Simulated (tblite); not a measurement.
**CH5BFN (SMILES CB(N)F): GFN1-xTB**

Aim: the vertical singlet–triplet gap of CH5BFN at GFN1-xTB, from 2 runs. 

Program for the calculation: tblite 0.8.0.

32 further runs of the same task are left out: 32 set aside as unsound or not needed.

## (1) The system as given

The species is CH5BFN (9 atoms), meant as a singlet with charge 0. SMILES: `CB(N)F`. The coordinates come from a PBE0-D4/def2-TZVP relaxation.

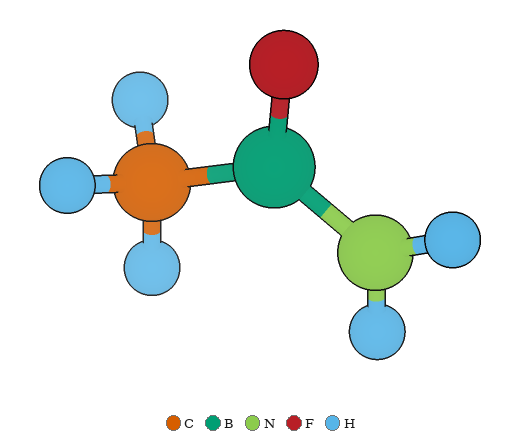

Viewed from a chosen angle; carbon orange, boron teal, nitrogen green, fluorine red, hydrogen blue.

## (2) Energy and gradient at GFN1-xTB

geom.xyz

```xyz
9

C     -0.428400     0.964700    -0.539000
B      0.098200    -0.482300    -0.251400
N      0.546200    -0.928100     0.993800
F      0.128500    -1.370900    -1.263800
H      0.176600     1.438400    -1.318100
H     -0.424000     1.616300     0.336600
H     -1.450400     0.924300    -0.928000
H      0.878700    -1.865200     1.143700
H      0.563100    -0.343500     1.809000
```

xtb_job.py

```python
"""GFN1-xTB energy and gradient"""
import json
import numpy as np
from tblite.interface import Calculator
from tblite.interface import symbols_to_numbers

symbols = list(map(str, np.loadtxt("geom.xyz", skiprows=2, usecols=0, dtype=str, ndmin=1)))
numbers = np.array(symbols_to_numbers(symbols))
positions = np.loadtxt("geom.xyz", skiprows=2, usecols=(1, 2, 3), ndmin=2) / 0.52917721

tb = Calculator("GFN1-xTB", numbers, positions, charge=0, uhf=0)
tb.set("accuracy", 0.1)
tb.add("spin-polarization", 1.0)
wfn = tb.singlepoint()

print(f"total energy: {wfn.get('energy') * 27.211386:.8f} eV")
eps = np.atleast_2d(wfn.get("orbital-energies")) * 27.211386
occ = np.atleast_2d(wfn.get("orbital-occupations"))
filled = occ.sum(axis=0) if eps.shape[0] == 1 else occ[0]
homo = np.nonzero(filled > 0.5)[0].max()
print("  MO   occupation   energy/eV")
for i in range(max(0, homo - 4), min(eps.shape[1], homo + 5)):
    print(f"{i + 1:4d} {filled[i]:10.4f} {eps[0, i]:12.4f}")
mu = wfn.get("dipole") * 2.541746
print(f"dipole: {np.linalg.norm(mu):.4f} D, components " + " ".join(f"{c:.4f}" for c in mu))
q = wfn.get("charges")
g = wfn.get("gradient")
print("atom     charge      dE/dx        dE/dy        dE/dz   (Eh/bohr)")
for i, s in enumerate(symbols):
    print(f"{s:<2}{i + 1:<3} {q[i]:9.4f} {g[i, 0]:12.7f} {g[i, 1]:12.7f} {g[i, 2]:12.7f}")
print(f"gradient norm {np.linalg.norm(g):.6f} Eh/bohr")
out = {k: np.asarray(wfn.get(k)).tolist() for k in ("energy", "gradient", "charges", "dipole", "orbital-energies", "orbital-occupations")}
out.update(symbols=symbols, positions=(positions * 0.529177210903).tolist())
json.dump(out, open("results.json", "w"))
```

Launch:

```sh
python xtb_job.py
```

Standard output:

```text
------------------------------------------------------------
  cycle        total energy    energy error   density error
------------------------------------------------------------
      1     -14.59369717060  -1.4735505E+01   4.3664882E-01
      2     -14.65929908378  -6.5601913E-02   2.4047236E-01
      3     -14.66102294115  -1.7238574E-03   6.0930680E-02
      4     -14.66208086917  -1.0579280E-03   2.1059825E-02
      5     -14.66345246487  -1.3715957E-03   4.2992976E-03
      6     -14.66349819218  -4.5727315E-05   2.3736732E-03
      7     -14.66351571163  -1.7519450E-05   1.3695002E-04
      8     -14.66351569507   1.6556335E-08   1.5420913E-04
      9     -14.66351576358  -6.8503228E-08   2.3374286E-05
     10     -14.66351576507  -1.4921664E-09   6.0147347E-06
     11     -14.66351576517  -9.6971320E-11   1.2168184E-06
------------------------------------------------------------

 total:                                   0.005 sec
total energy: -399.01458760 eV
  MO   occupation   energy/eV
   8     1.0000     -13.9003
   9     1.0000     -13.7380
  10     1.0000     -13.6932
  11     1.0000     -12.4880
  12     1.0000     -11.9133
  13     0.0000      -5.0643
  14     0.0000      -3.4837
  15     0.0000      -3.3312
  16     0.0000      -1.9307
dipole: 2.7967 D, components 0.4367 0.7097 2.6696
atom     charge      dE/dx        dE/dy        dE/dz   (Eh/bohr)
C 1     -0.2004    0.0017784   -0.0023898    0.0041804
B 2      0.4673   -0.0001348   -0.0052789   -0.0072728
N 3     -0.4883   -0.0006795    0.0023256    0.0002036
F 4     -0.3317   -0.0005399    0.0036649    0.0024841
H 5      0.0463    0.0007734    0.0007019   -0.0016528
H 6      0.0288   -0.0006536    0.0025635    0.0006010
H 7      0.0463   -0.0016571   -0.0000671   -0.0011009
H 8      0.2215    0.0009386   -0.0020905    0.0011228
H 9      0.2102    0.0001744    0.0005705    0.0014346
gradient norm 0.012530 Eh/bohr
```

It took 0.15 s on 1 thread of Intel Xeon at 2.70GHz, shared host.

## (3) The triplet at the same level

script.py

```python
import json
import numpy as np
from ase import Atoms
from tblite.ase import TBLite
from ase.units import Hartree
from ase.units import Debye

molecule = Atoms(
    symbols=["C", "B", "N", "F", "H", "H", "H", "H", "H"],
    positions=[
        [-0.428400, 0.964700, -0.539000],
        [0.098200, -0.482300, -0.251400],
        [0.546200, -0.928100, 0.993800],
        [0.128500, -1.370900, -1.263800],
        [0.176600, 1.438400, -1.318100],
        [-0.424000, 1.616300, 0.336600],
        [-1.450400, 0.924300, -0.928000],
        [0.878700, -1.865200, 1.143700],
        [0.563100, -0.343500, 1.809000],
    ],
)
start = molecule.get_positions()

molecule.calc = TBLite(
    method="GFN1-xTB",
    charge=0,
    multiplicity=3,
    accuracy=0.1,
    spin_polarization=1.0,
    verbosity=0,
)
print(f"E: {molecule.get_potential_energy() / Hartree:.6f} Eh")
print(f"Dipole: {np.linalg.norm(molecule.get_dipole_moment()) / Debye:.4f} D")
for a, q in zip(molecule, molecule.get_charges()):
    print(f"{a.symbol}{a.index + 1} {q:+.4f}")
print("Forces (eV/angstrom):")
for a, F in zip(molecule, molecule.get_forces()):
    print(f"{a.symbol:<2} {F[0]:11.6f} {F[1]:11.6f} {F[2]:11.6f}")
json.dump(dict(energy=molecule.get_potential_energy(), forces=molecule.get_forces().tolist(), dipole=molecule.get_dipole_moment().tolist(), charges=molecule.get_charges().tolist(),
               symbols=molecule.get_chemical_symbols(), start=start.tolist(), final=molecule.positions.tolist()), open("results.json", "w"))
```

Launch:

```sh
python script.py
```

Standard output:

```text
E: -14.399010 Eh
Dipole: 3.9949 D
C1 -0.0773
B2 +0.1753
N3 -0.3290
F4 -0.2967
H5 +0.0258
H6 +0.0244
H7 +0.0262
H8 +0.2348
H9 +0.2165
Forces (eV/angstrom):
C    -0.524673    1.272500   -0.520405
B    -1.434930    2.711974   -2.309101
N     1.949025   -1.827859    5.555883
F     0.048415   -2.137495   -2.536896
H     0.083967    0.162711   -0.093947
H     0.119631   -0.316379    0.086128
H    -0.182486    0.070206   -0.025011
H    -0.049210    0.018486   -0.175678
H    -0.009739    0.045857    0.019028
```

Wall time 0.28 s (1 thread of Intel Xeon at 2.70GHz, shared host).

## (4) Summary of results

At GFN1-xTB:

| quantity | value |
| --- | --- |
| singlet: total energy | -14.66352 Eh |
| singlet: dipole moment | 2.80 D |
| singlet: HOMO energy | -11.91 eV |
| singlet: LUMO energy | -5.06 eV |
| singlet: HOMO–LUMO gap | 6.85 eV |
| singlet: largest force on an atom | 0.462 eV/Å |
| triplet: total energy | -14.39901 Eh |
| triplet: dipole moment | 3.99 D |
| triplet: largest force on an atom | 6.165 eV/Å |
| vertical energy of the triplet above the singlet | 7.198 eV |

At this shape the triplet lies 7.20 eV (166 kcal/mol) above the singlet. The largest force (singlet) is 0.46 eV/Å: the shape isn't a stationary point for this species at this level. Mulliken charges (singlet) run from -0.49 on N3 to +0.47 on B2. Mulliken charges (triplet) run from -0.33 on N3 to +0.23 on H8.
